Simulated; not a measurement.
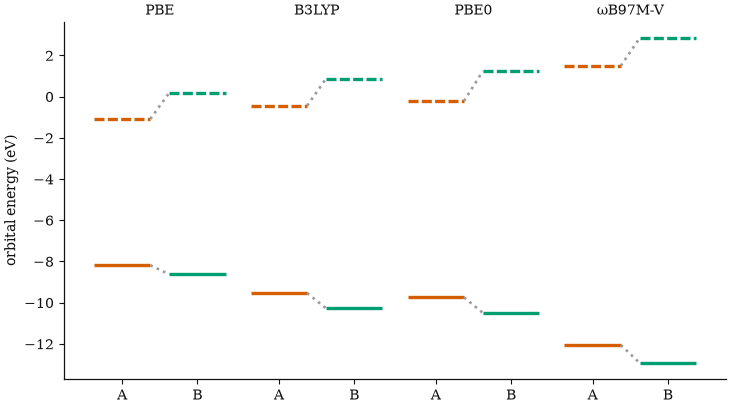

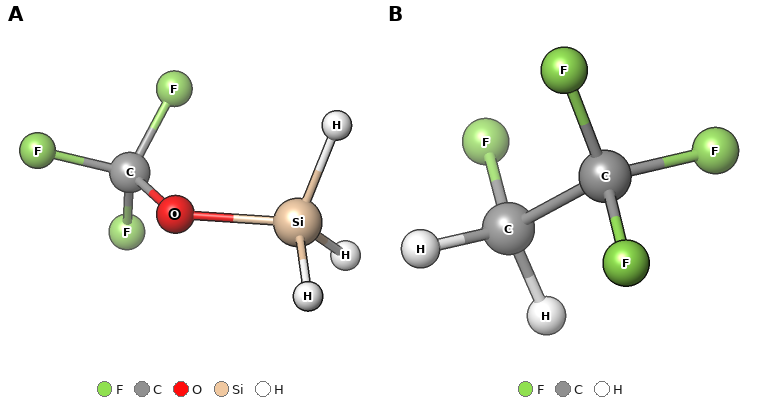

One change: A, CH₃F₃OSi (SMILES FC(F)(F)O[SiH3]), becomes B, C₂H₂F₄ (SMILES FCC(F)(F)F). SiH₃O (bound through O) on C is replaced by CH₂F (bound through C). HOMO (solid) and LUMO (dashed) computed in def2-TZVPP at PBE0-D4/def2-TZVP geometries, both minima by their frequencies, gas phase. Empty levels above zero depend strongly on the basis.

**What does the change do to HOMO and LUMO?**

PBE: the HOMO falls by 0.44 eV, the LUMO rises by 1.27 eV, and the separation goes from 7.10 to 8.81 eV. B3LYP: the HOMO falls by 0.74 eV, the LUMO rises by 1.31 eV, and the separation goes from 9.10 to 11.15 eV. PBE0: the HOMO falls by 0.75 eV, the LUMO rises by 1.45 eV, and the separation goes from 9.53 to 11.74 eV. ωB97M-V: the HOMO falls by 0.87 eV, the LUMO rises by 1.35 eV, and the separation goes from 13.55 to 15.78 eV.

**Do the functionals agree on the effect?**

They agree on the direction for both levels; the HOMO shift lies between −0.87 and −0.44 eV and the LUMO shift between 1.27 and 1.45 eV, while the separations themselves differ by up to 7.0 eV between functionals.
